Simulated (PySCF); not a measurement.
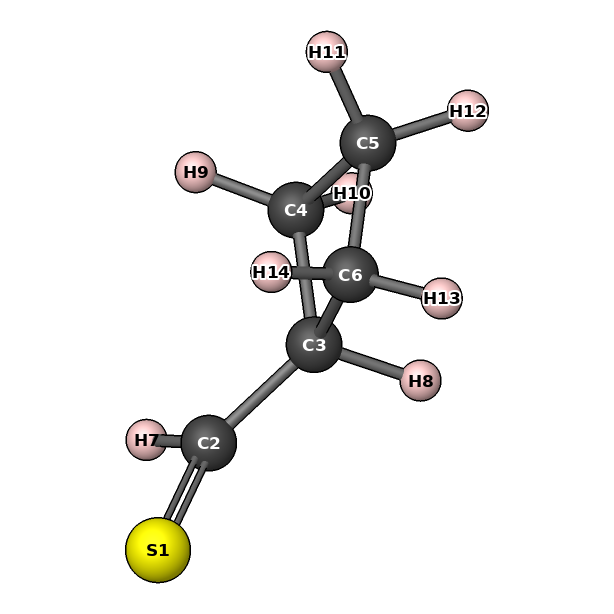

The questions are on isotropic NMR shieldings of the C atoms. Geometry: a frame of a GFN2-xTB molecular-dynamics simulation, not a minimum. Properties computed with GIAO PBE0/pcSseg-1 NMR shielding, non-relativistic, gas phase (PySCF 2.14.0).

Question: Which C atom is the most shielded (lowest chemical shift)?

Answer: C5 (168.3 ppm).

Question: Which C atom is the least shielded (highest chemical shift)?

Answer: C2 (−84.0 ppm).

Question: How wide is the range of C shifts?

Answer: 252.3 ppm.

List the isotropic NMR shieldings of the C atoms.

```csv
atom,σ (ppm)
C2,−84.0
C3,138.1
C4,158.6
C5,168.3
C6,152.8
```

Run time: the PBE0/pcSseg-1 NMR shielding run behind this (14 atoms in its input) needed 32 s of wall time on one thread (processor not recorded).
